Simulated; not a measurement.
Input

```
crystal:
  lattice:
    - [-2.8637291485, 2.8637291485, 5.4660505178]
    - [2.8637291485, -2.8637291485, 5.4660505178]
    - [2.8637291485, 2.8637291485, -5.4660505178]
  atoms:
    - { symbol: B, position: [0.0, 0.0, 0.0] }
    - { symbol: Bi, position: [0.6291950803, 0.6291950803, 0.480399259] }
    - { symbol: Bi, position: [0.1487958213, 0.1487958213, 0.519600741] }
    - { symbol: Bi, position: [0.3708049197, 0.8512041787, 0.0] }
    - { symbol: Bi, position: [0.8512041787, 0.3708049197, 0.0] }
    - { symbol: "N", position: [0.5, 0.0, 0.5] }
    - { symbol: "N", position: [0.0, 0.5, 0.5] }
    - { symbol: "N", position: [0.5, 0.5, 0.0] }
basis:
  ecutwfc: 420
kpoints:
  mp_grid: { grid: [8, 8, 8] }
hamiltonian:
  xc: pbe
scf:
  occupations: { method: gaussian, width: 0.1 }
output:
  forces: true
  stress: true
  eigenvalues: true
  write_density: true
  write_potential: true
  elf: true
  volumetric_format: npy
relax:
  adjacent_minimum: "off"
  f_tol: 0.01
  max_steps: 80
  cell: { stress_tol: 0.05 }
```

Run with:

```sh
dft run input.yaml --threads 1 --pin off --max-ram 2560MiB --backend cpu --events-out ev --progress --plain --runs-dir out
```

Below, planes, directions and counts refer to the conventional cell (a = 5.72 Å, b = 5.72 Å, c = 10.94 Å, α = 90.00°, β = 90.00°, γ = 90.00°).

The fields are those of the relaxed geometry.

Space group I-42m; a cell that goes back to a database of computed crystals (as listed there, or changed since), not necessarily the ambient phase; a generated structure, not necessarily the stable one.

The calculation used an electronic-structure code, DFT PBE, scalar-relativistic, plane waves, PAW.

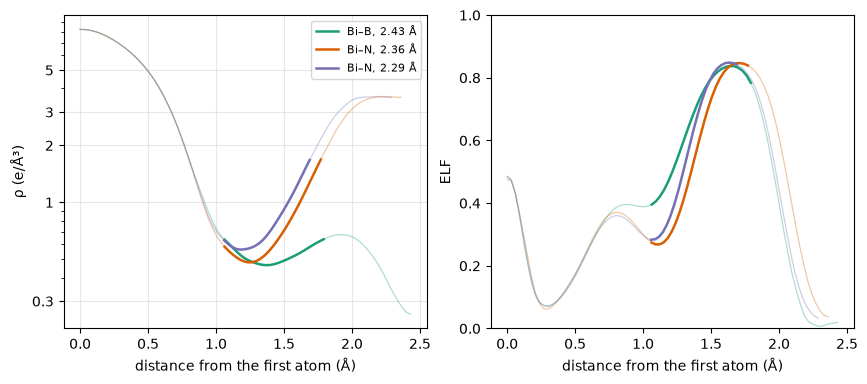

Bi$_{4}$BN$_{3}$. Valence charge density (pseudo) and electron localisation function along straight lines between neighbouring atoms. Thin, pale parts lie inside the atomic spheres.

In a PAW calculation such maps are meaningful between the atoms, not at the nuclei.

Compare the contacts.

Answer. Bi–B (2.43 Å): ρ at the midpoint is about 0.5 e/Å³; the ELF peaks at about 0.85 in the valence shell of B, 0.8 Å from its nucleus, and is about 0.50 at the midpoint.
Bi–N (2.36 Å): the density is about 0.5 e/Å³ at the midpoint; the ELF peaks at about 0.85 in the valence shell of N, 0.6 Å from its nucleus, and drops to about 0.25 between the two atoms.
Bi–N (2.29 Å): the density is about 0.57 e/Å³ at the midpoint; the ELF peaks at about 0.85 in the valence shell of N, 0.7 Å from its nucleus, and is about 0.30 at the midpoint.

Run time: the PBE cell relaxation behind this (8 atoms in its input) took 2.5 min (wall time) on one thread of Intel Xeon Platinum 8375C (Ice Lake), with a peak memory of 0.69 GiB. The host was shared with other jobs. The program was a development build.
